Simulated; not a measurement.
# Transmission past a defect: armchair graphene nanoribbon (N = 9, H2 edges), B and N in place of neighbours C and C, part 4 of 4

What does the defect do to the conductance?

DFT PBE, plane waves, PAW; relaxation of a wire's period (the session's first sound run).

So far, conductance of the lead as this run defines it (G₀): step 3 (the wire at its relaxed period) 1.0e-12.

**4. Relaxing the junction (continued)**

Level of this step: DFT PBE, plane waves, PAW; relaxation of a junction in a wire, ends held.

Step by step:

| step | energy less that of the first step (eV) | largest force component (eV/Å) |
| --- | --- | --- |
| 1 | 0.0000 | 3.1550 |
| 2 | -0.7522 | 1.6861 |
| 3 | -0.8741 | 0.3011 |
| 4 | -0.8786 | 0.0611 |
| 5 | -0.8796 | 0.0598 |
| 6 | -0.8798 | 0.0258 |

The run keeps the 2 symmetry operations that it works with, so distortions that break them were not tested.

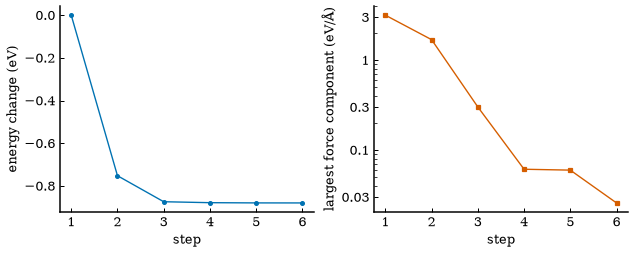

Energy and largest force along the relaxation.

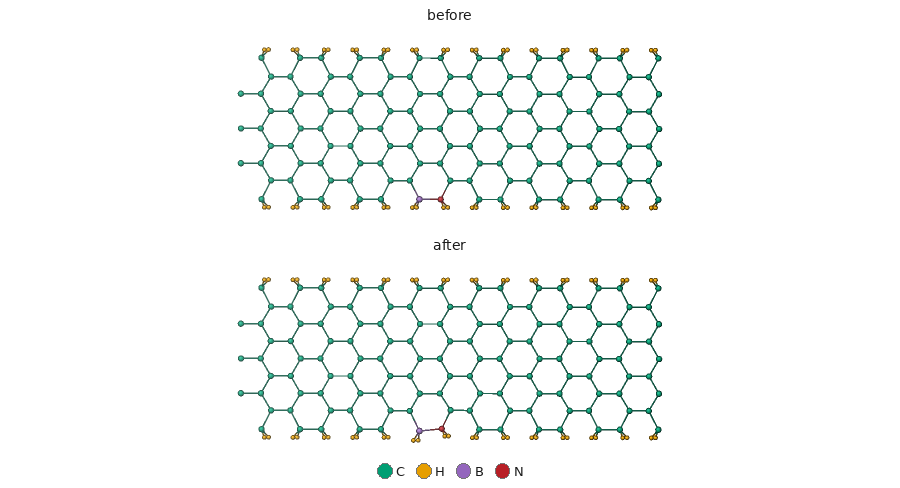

The structure before and after the relaxation, drawn at the same scale.

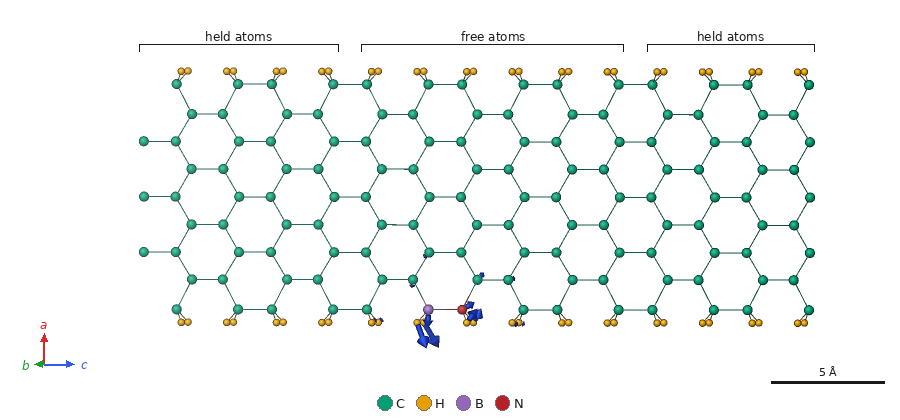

Displacements in the relaxation, exaggerated; the longest in the cell stands for 0.26 Å. Some periodic images of atoms are drawn too.

The atoms that moved most (Å):

| atom | dx | dy | dz | length |
| --- | --- | --- | --- | --- |
| H76 | -0.200 | -0.130 | 0.097 | 0.257 |
| H75 | -0.200 | 0.130 | 0.097 | 0.257 |
| H90 | 0.099 | 0.060 | 0.065 | 0.132 |
| H89 | 0.099 | -0.060 | 0.065 | 0.132 |
| B79 | -0.115 | 0.000 | -0.004 | 0.116 |
| N84 | 0.044 | 0.000 | 0.074 | 0.086 |
| C93 | 0.029 | 0.000 | 0.027 | 0.039 |
| C71 | -0.027 | 0.000 | -0.004 | 0.027 |

Numbers from this step:

- energy at zero smearing: -32549.3624 eV

The largest force component on a free atom ends at 0.026 eV/Å, under the limit of 0.04. B ends nearest to H at 1.22 Å, H at 1.22 Å, C at 1.58 Å and N at 1.61 Å.

**5. Transmission**

This step: DFT PBE, plane waves, PAW; transmission of a junction in a wire.

The cell is now read as a scatterer between two semi-infinite leads, named by two sites one period apart. The scattering states in its self-consistent potential are matched to the leads' states at each energy. One point across is taken, as for a wire in vacuum.

File input.yaml:

```yaml
crystal:
  lattice:
    - [17.981, 0.0, 0.0]
    - [0.0, 8.76, 0.0]
    - [0.0, 0.0, 30.1083302243]
  atoms:
    - { symbol: C, position: [0.221075502, 0.5, 0.998442924] }
    - { symbol: C, position: [0.36286923, 0.5, 0.999824187] }
    - { symbol: C, position: [0.5, 0.5, 0.000187925] }
    - { symbol: C, position: [0.63713077, 0.5, 0.999824187] }
    - { symbol: C, position: [0.778924498, 0.5, 0.998442924] }
    - { symbol: C, position: [0.221075502, 0.5, 0.049176124] }
    - { symbol: C, position: [0.36286923, 0.5, 0.04779486] }
    - { symbol: C, position: [0.5, 0.5, 0.047431122] }
    - { symbol: C, position: [0.63713077, 0.5, 0.04779486] }
    - { symbol: C, position: [0.778924498, 0.5, 0.049176124] }
    - { symbol: H, position: [0.189060182, 0.599147136, 0.061119301] }
    - { symbol: H, position: [0.189060182, 0.400852864, 0.061119301] }
    - { symbol: H, position: [0.810939818, 0.599147136, 0.061119301] }
    - { symbol: H, position: [0.810939818, 0.400852864, 0.061119301] }
    - { symbol: C, position: [0.295270406, 0.5, 0.072154724] }
    - { symbol: C, position: [0.43125806, 0.5, 0.071416407] }
    - { symbol: C, position: [0.56874194, 0.5, 0.071416407] }
    - { symbol: C, position: [0.704729594, 0.5, 0.072154724] }
    - { symbol: C, position: [0.295270406, 0.5, 0.118321466] }
    - { symbol: C, position: [0.43125806, 0.5, 0.119059784] }
    - { symbol: C, position: [0.56874194, 0.5, 0.119059784] }
    - { symbol: C, position: [0.704729594, 0.5, 0.118321466] }
    - { symbol: H, position: [0.189060182, 0.599147136, 0.12935689] }
    - { symbol: H, position: [0.189060182, 0.400852864, 0.12935689] }
    - { symbol: H, position: [0.810939818, 0.599147136, 0.12935689] }
    - { symbol: H, position: [0.810939818, 0.400852864, 0.12935689] }
    - { symbol: C, position: [0.221075502, 0.5, 0.141300067] }
    - { symbol: C, position: [0.36286923, 0.5, 0.14268133] }
    - { symbol: C, position: [0.5, 0.5, 0.143045068] }
    - { symbol: C, position: [0.63713077, 0.5, 0.14268133] }
    - { symbol: C, position: [0.778924498, 0.5, 0.141300067] }
    - { symbol: C, position: [0.221075502, 0.5, 0.192033267] }
    - { symbol: C, position: [0.36286923, 0.5, 0.190652003] }
    - { symbol: C, position: [0.5, 0.5, 0.190288265] }
    - { symbol: C, position: [0.63713077, 0.5, 0.190652003] }
    - { symbol: C, position: [0.778924498, 0.5, 0.192033267] }
    - { symbol: H, position: [0.189060182, 0.599147136, 0.203976444] }
    - { symbol: H, position: [0.189060182, 0.400852864, 0.203976444] }
    - { symbol: H, position: [0.810939818, 0.599147136, 0.203976444] }
    - { symbol: H, position: [0.810939818, 0.400852864, 0.203976444] }
    - { symbol: C, position: [0.295270406, 0.5, 0.215011867] }
    - { symbol: C, position: [0.43125806, 0.5, 0.21427355] }
[... 6 lines left out ...]
    - { symbol: H, position: [0.189060182, 0.599147136, 0.272214032] }
    - { symbol: H, position: [0.189060182, 0.400852864, 0.272214032] }
    - { symbol: H, position: [0.810939818, 0.599147136, 0.272214032] }
    - { symbol: H, position: [0.810939818, 0.400852864, 0.272214032] }
[... 10 lines left out ...]
    - { symbol: H, position: [0.1896251199, 0.5987388512, 0.3472786058] }
    - { symbol: H, position: [0.1896251199, 0.4012611488, 0.3472786058] }
    - { symbol: H, position: [0.8108329097, 0.5991096917, 0.3468611286] }
    - { symbol: H, position: [0.8108329097, 0.4008903083, 0.3468611286] }
[... 8 lines left out ...]
    - { symbol: H, position: [0.1779428132, 0.6139650515, 0.41829372] }
    - { symbol: H, position: [0.1779428132, 0.3860349485, 0.41829372] }
    - { symbol: H, position: [0.8108192395, 0.5991113272, 0.4150623015] }
    - { symbol: H, position: [0.8108192395, 0.4008886728, 0.4150623015] }
    - { symbol: B, position: [0.2146529222, 0.5, 0.4268908574] }
[... 4 lines left out ...]
    - { symbol: "N", position: [0.2235399916, 0.5, 0.4802111642] }
[... 4 lines left out ...]
    - { symbol: H, position: [0.1945463503, 0.5923488428, 0.4918615003] }
    - { symbol: H, position: [0.1945463503, 0.4076511572, 0.4918615003] }
    - { symbol: H, position: [0.810705008, 0.5991521176, 0.4896750972] }
    - { symbol: H, position: [0.810705008, 0.4008478824, 0.4896750972] }
[... 8 lines left out ...]
    - { symbol: H, position: [0.1886528801, 0.5997104649, 0.5586355412] }
    - { symbol: H, position: [0.1886528801, 0.4002895351, 0.5586355412] }
[... 64 lines left out ...]
    - { symbol: H, position: [0.189060182, 0.599147136, 0.918262158] }
    - { symbol: H, position: [0.189060182, 0.400852864, 0.918262158] }
    - { symbol: H, position: [0.810939818, 0.599147136, 0.918262158] }
    - { symbol: H, position: [0.810939818, 0.400852864, 0.918262158] }
    - { symbol: C, position: [0.295270406, 0.5, 0.929297581] }
    - { symbol: C, position: [0.43125806, 0.5, 0.928559264] }
    - { symbol: C, position: [0.56874194, 0.5, 0.928559264] }
    - { symbol: C, position: [0.704729594, 0.5, 0.929297581] }
    - { symbol: C, position: [0.295270406, 0.5, 0.975464324] }
    - { symbol: C, position: [0.43125806, 0.5, 0.976202641] }
    - { symbol: C, position: [0.56874194, 0.5, 0.976202641] }
    - { symbol: C, position: [0.704729594, 0.5, 0.975464324] }
    - { symbol: H, position: [0.189060182, 0.599147136, 0.986499747] }
    - { symbol: H, position: [0.189060182, 0.400852864, 0.986499747] }
    - { symbol: H, position: [0.810939818, 0.599147136, 0.986499747] }
    - { symbol: H, position: [0.810939818, 0.400852864, 0.986499747] }
kpoints:
  mp_grid: { grid: [1, 1, 3] }
scf:
  occupations: { method: fermi_dirac, width: 0.05 }
hamiltonian:
  xc: pbe
output:
  transmission:
    e_range: [-1.5, 1.5]
    de: 0.035
    kmesh: [1, 1]
    reduced_basis: true
    leads: [[156, 0]]
  dos: { projected: true, e_range: [-4, 3] }
  write_potential: true
  write_density: true
  volumetric_format: npy
  elf: true
```

Atom lines that are left out differ too.

Launch:

```
> dft run input.yaml --threads 16 --pin off --max-ram 61440MiB --backend cuda --events-out ev --progress --plain --runs-dir out --max-vram 78GiB
```

Numbers of over 12 decimals in the logs are rounded to 6 here.

The program printed:

```text
[...]
GPU FFT provider: cuFFT
GPU libraries: cuBLAS 13.8.1, cuFFT 12.4.0, cuSOLVER 12.3.2
[...]
Crystal: 182 atoms, lattice volume = 4742.470 Å³
Basis set: ecut = 420 eV, 92729 PW (Γ)
Bands: 462, of which v1, the nominal top of the filled ones, is band 280 counted from 1 (279 counted from 0)
Symmetry: 2 space group operations
[...]
k-points: 2 of 3 (time reversal used)
[...]
GPU buffer pool allocated for 1620000 grid points (all kernels)
[...]
SCF iter   1: F=—  HF=-32549.944491 eV  |F-HF|=—  |Δ(HF+E_count)|=         —  Δρ=3.25e-3  dr2=1.87e0  ethr=1.77e-3  ⟨swp⟩=6.0  Hψ=4195  notcnv=0  defer=283
[...]
SCF iter  11: F=-32549.383910 eV  HF=-32549.383910 eV  |F-HF|=9.96e-9  |Δ(HF+E_count)|=   2.17e-7  Δρ=7.74e-7  dr2=3.61e-8  ethr=1.79e-11  ⟨swp⟩=36.5  Hψ=8705  notcnv=0
SCF 1 converged in 11 iterations: F = -32549.383910 eV  dr2 = 3.61e-8
[...]
transmission: 6 of 45 steps passed
transmission: 9 of 45 steps passed
[...]
transmission: 45 of 45 steps passed
WARN: The output density's exchange-correlation potential varies sharply where the density is thin. Do not read a vacuum level from v_tot or v_xc, or from such a field of the output density. On a cell that repeats whose density bears no net charge and no dipole along the vacuum's axis use v_es (v_loc + v_h of the components); under efield.dipole_correction with no amplitude use v_es + v_field, which holds any externa [...]
[...]
Second SCF, for the conductance: iteration 1, dr2 1.157e-7 eV
Second SCF, for the conductance: iteration 2, dr2 9.205e-8 eV
Second SCF, for the conductance: iteration 3, dr2 1.698e-8 eV
transmission: 6 of 45 steps passed
transmission: 9 of 45 steps passed
[...]
transmission: 45 of 45 steps passed
SCF converged after 11 iterations
Free energy (F): -32549.383910 eV
[...]
Internal energy: -32549.383908 eV  (E = F + TS)
E sigma→0 (E₀):  -32549.383909 eV
Entropy (-TS):   -0.000002 eV (-0.000 meV/atom)
Fermi energy:    -0.666182 eV
[...]
--- Band table (eV) ---
  k-point 0: bands = [... 276 lower, -1.7976, -1.7281, -1.6620, -1.3578, 0.0326, 0.1270, 0.3570, 0.4151, ... 178 higher]
  k-point 1: bands = [... 276 lower, -1.9858, -1.7732, -1.5856, -1.3930, 0.0620, 0.2352, 0.2479, 0.5695, ... 178 higher]
--- Transmission ---
  basis      : 1377 plane waves across, 45 finite elements along
  points     : 1, standing for a mesh of 1 x 1
  on the GPU : 1 of these points
[...]
crystal 0  : C18H8, at the sites [156, 0], period 4.3012 Å, over 23.16 Å; its Hamiltonian steps by up to 97.3 meV: too much for a lead, lay more layers or, if its atoms are ordered, name the step of that order
[...]
filled         : 6.2 meV under the level at which it is neutral
    channels       : 0.000000e0 a spin
[...]
slowest decay  : 0.1293 /Å at (0.0000, 0.0000)
  junction   : crystal 0 to crystal 0, 1.08 to 26.89 Å
    transmission   : 0.000000e0 a spin
    conductance    : 7.9093e0 S/m² at 300 K (4.3755e0 on every other energy)
    error estimate : 44.7 % from the energy spacing and 0.0 % from band edges of the leads and from resonances (wavevectors taken as independent; lower de), 818.6 % from the steps of its leads' Hamiltonians or their offsets (lay more layers), 2.3 % from the distance to neutral
    resistance     : 1.0854e11 Ω µm² beyond half of each lead's own
```

The job ended after 6.7 min (1 × NVIDIA GB200 with 16 threads of Arm Neoverse V2, shared host; peak memory 18 GiB).

This step gave:

```yaml
transmission_at_the_fermi_level_a_spin_zone_mean: 0
potential_step_in_the_lower_lead: 97.3 meV
slowest_decay_in_the_lead_at_its_filling_level: 0.1293 Å⁻¹
conductance_of_the_junction: 1.61e-13 G₀
```

The transmission, one spin by energy, zero at the Fermi level:

| energy (eV) | transmission, one spin |
| --- | --- |
| -1.395 | 1.86 |
| -1.185 | 1.72 |
| -1.010 | 1.04 |
| -0.800 | 0.314 |
| -0.590 | 0 |
| -0.415 | 0 |
| -0.205 | 0 |
| 0.005 | 0 |
| 0.215 | 0 |
| 0.390 | 0 |
| 0.600 | 0 |
| 0.810 | 0.316 |
| 0.985 | 1.62 |
| 1.195 | 1.85 |
| 1.405 | 1.93 |

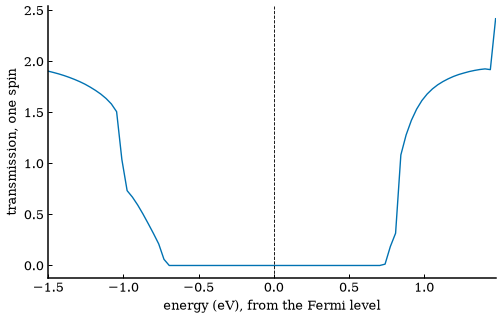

Transmission, one spin, plotted against energy.

The open channels of the lead, one spin by energy, zero at the Fermi level:

| energy (eV) | open channels of the lead, one spin |
| --- | --- |
| -1.5000 | 2 |
| -1.2550 | 2 |
| -1.0100 | 2 |
| -0.7650 | 1 |
| -0.4850 | 0 |
| -0.2400 | 0 |
| 0.0050 | 0 |
| 0.2500 | 0 |
| 0.4950 | 0 |
| 0.7400 | 1 |
| 0.9850 | 2 |
| 1.2650 | 2 |

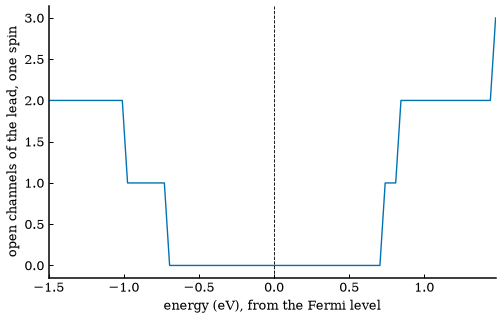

Open channels of the lead, one spin against energy.

The conductance is 1.6e-13 G₀, with 0 channels a spin open in the lead. The lead's Hamiltonian steps by 97.3 meV, which the program calls too much for a lead. The largest term of the program's error estimate is 819 %, from the steps of its leads' Hamiltonians or their offsets.

**6. Outcome**

```json
{
 "conductance of the perfect wire": "1.0e-12 G₀",
 "conductance, B and N in place of neighbours C and C": "1.6e-13 G₀ (one error term of 819 %, so a rough value at best)"
}
```

What this shows: Summed over the computed window, 79 % of the lead's open channels pass the defect. The undoped leads have a gap, so the conductance at their level is exponentially small; the transmission in the bands is what a gate or doping would reach. Transport is coherent and elastic here: the atoms are frozen, so scattering by vibrations plays no part. In 1 run the program finds the step of the lead's Hamiltonian too large, so longer leads may change the transmission. One term of the program's error estimate for a conductance, of a junction or of the perfect wire, reaches 819 % in this session.

[Logs are printed without paths, hosts, clocks, repeated set-up lines and the standing remarks that a program may print on its own settings, such as how far it seeks lower states.]

[Hosts, paths, dates, database ids (printed as entryN), source tags and the programs' standing remarks are cut or masked in the printed files.]
